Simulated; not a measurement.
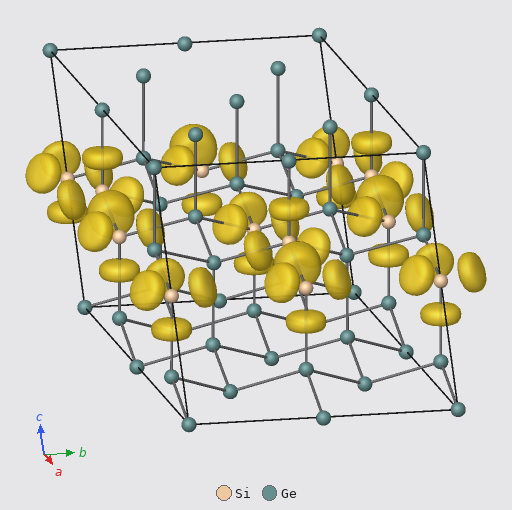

Figure. Si$_{3}$Ge$_{13}$. Isosurface of the ELF at 0.8 (yellow), seen slightly off an axis. Only the valence region is drawn (cores and ρ < 0.01 e/Å³ removed). Sticks mark near contacts.

Space group Cm; a generated structure, not necessarily the stable one.

The calculation used DFT PBEsol, scalar-relativistic, plane waves, PAW.

In a PAW calculation such maps are meaningful between the atoms, not at the nuclei.

Question: What do the ELF domains correspond to?

Answer: The ELF exceeds this value in 20 regions between bonded Ge–Si atoms (shared pairs) and two regions between bonded Si–Si atoms (shared pairs), counted in one cell of 32 atoms. Regions shared between cells count once.

Values along some short contacts:
Si–Si (2.38 Å): the ELF peaks at about 0.95 between the atoms (localised, covalent bonding). Si–Ge (2.40 Å): the ELF peaks at about 0.90 between the atoms, as expected for localised, covalent bonding.

The run behind this (16 atoms in its input) took 2.5 min on 4 threads of Intel Xeon Platinum 8259CL (Skylake/Cascade Lake), with a peak memory of 2.2 GiB. The host was shared, and the program was a development build.
